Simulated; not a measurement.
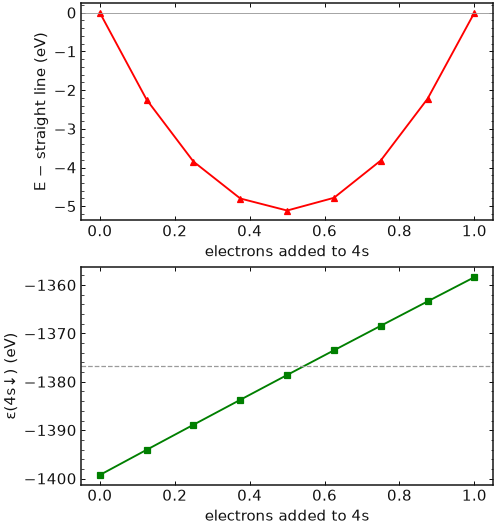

Computed with the in-house radial solver: scalar-relativistic Kohn-Sham, PBEsol, spin-polarised, spherical densities, finite nucleus. The occupation of the 4s shell is varied from Pa⁴⁺ ([Ar] 3d10 4s1 4p6 4d10 4f14 5s2 5p6 5d10 5f2 6s2 6p6 (high spin)) to Pa³⁺ ([Rn] 5f2 (high spin)), with spherical fractional occupations. The plot shows the total energy less the straight line between the end points, and the eigenvalue of 4s↓ (the dashed line is minus the energy to take the whole electron out).

Question: What does the shape say about the method?

Answer: The curve is convex (below the straight line), with the largest deviation among the points computed, −5.11 eV, at 0.5. The end points differ by 1377 eV, the energy to take the electron out. The eigenvalue, which is the slope of the energy (Janak's theorem), moves from −1399 eV at 0 to −1358 eV at 1; for a straight line it would stay constant, and a parabola would sag by an eighth of this change, scaled to a whole electron, 5.11 eV. Convexity is the delocalisation error: fractional charges are too low in energy. The shell lies under occupied ones, so the straight line is a guide here rather than an exact condition.

Time and hardware: 9 timed runs behind this took 0.4 to 0.43 s of wall time each (median 0.42 s), on one thread (processor not recorded).
